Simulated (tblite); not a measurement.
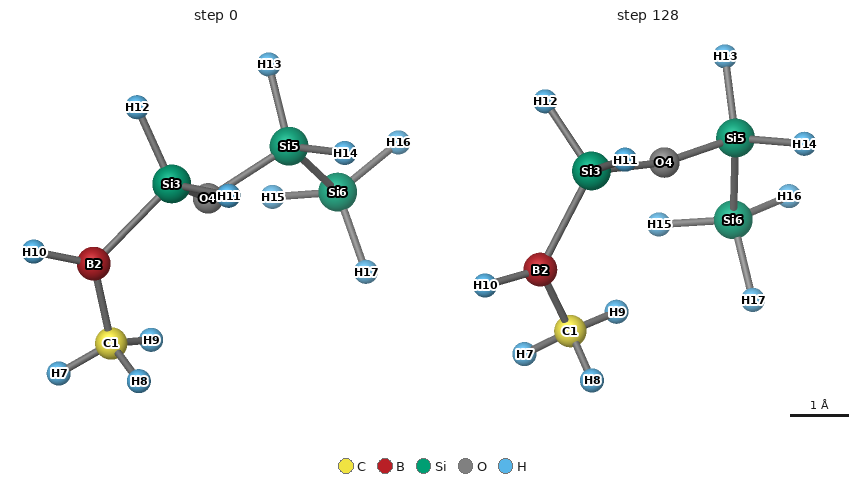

The structure of CH₁₁BOSi₃ before (left) and after (right) a relaxation, at one scale.

A ball-and-stick model, seen from a free direction.

Method: GFN2-xTB geometry optimisation, gas phase in tblite. 

Summarise the run.

The largest move after the best rigid fit is that of H16, 1.19 Å. By element the largest moves are H 1.19 Å, O 1.13 Å, Si 0.86 Å, C 0.78 Å, B 0.38 Å. Among the contacts that change: Si3–Si5 2.845 → 3.238 Å, O4–Si5 1.706 → 1.617 Å, Si5–Si6 2.238 → 2.301 Å, Si3–O4 1.694 → 1.634 Å. Bond angles that change, for instance: Si3–O4–Si5 113.6° → 169.7°, B2–Si3–H11 105.4° → 116.2°, O4–Si3–H11 113.3° → 104.2°. Among other motions, groups turn about B2–Si3 by about 35°. Over 128 geometry steps the energy falls by 0.702 eV. The run took 1.1 s on 1 thread of Arm Neoverse V1 (shared host).
